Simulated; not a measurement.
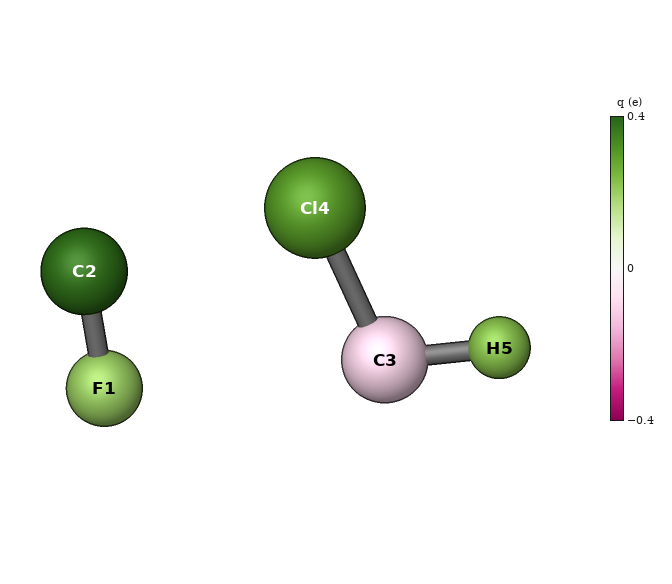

Atoms are coloured by their Mulliken charges. The species has charge +1 and is a spin singlet. The computed structure is the end point of a PBE0-D4/def2-TZVP optimisation. No frequency run is at hand to confirm it as a minimum. Properties computed with RKS PBE0-D4/def2-TZVP.

Question: Which atom carries the highest charge (most positive or least negative)?

Answer: C2 (0.38 e).

Question: And the lowest?

Answer: C3 (−0.10 e).

Give the Mulliken charges atom by atom.

```
atom  value (e)
  F1       0.20
  C2       0.38
  C3      −0.10
 Cl4       0.30
  H5       0.22
```

Mulliken values depend strongly on the basis set and can even reverse the polarity of a bond.

The PBE0-D4/def2-TZVP run behind this (5 atoms in its input) took 50 s on 2 threads of Intel Xeon Platinum 8259CL. The host was shared, so the time is rough. The program was a development build.
